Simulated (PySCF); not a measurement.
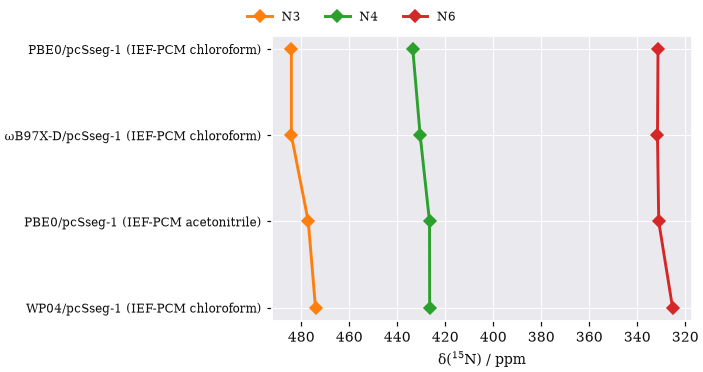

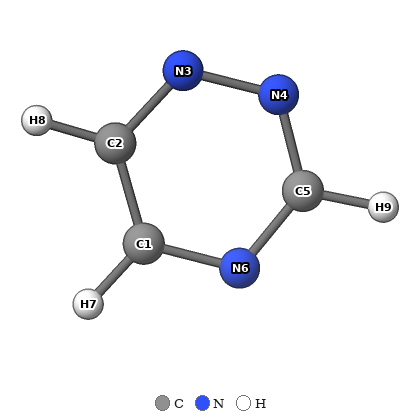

GIAO ¹⁵N shifts of C₃H₃N₃ (1,2,4-triazine), SMILES c1cnncn1 at several levels, one geometry, PySCF 2.14.0, at a PBE0-D3(BJ)/def2-SVP geometry (no frequency check); values of one conformer, averaged over methyl-type rotors and exact or near symmetry; each against NH₃ at the same level (¹⁵N: a single molecule, while the usual scales start at liquid NH₃ or nitromethane; multiply bonded nitrogen can come out tens of ppm too deshielded).

Which of the plotted signals depends most on the level, and by how much?

That of N3: from 474.1 ppm (WP04/pcSseg-1 (IEF-PCM chloroform)) to 484.1 ppm (PBE0/pcSseg-1 (IEF-PCM chloroform)), a spread of 10.1 ppm. The steadiest, N6, moves by 6.3 ppm.

Do all levels give the signals in the same order?

Yes, the order of the signals is the same at every level.

Run times: 4 timed runs behind this (inputs of 9 atoms) needed 6.4 to 7.7 s of wall time each, on one thread of AMD EPYC 7B13. Among them: WP04/pcSseg-1 NMR shielding, 6.4 s; PBE0/pcSseg-1 NMR shielding (2 runs), 6.4 to 7.5 s each. Each time covers all that its run computed. The hosts were shared with other jobs.
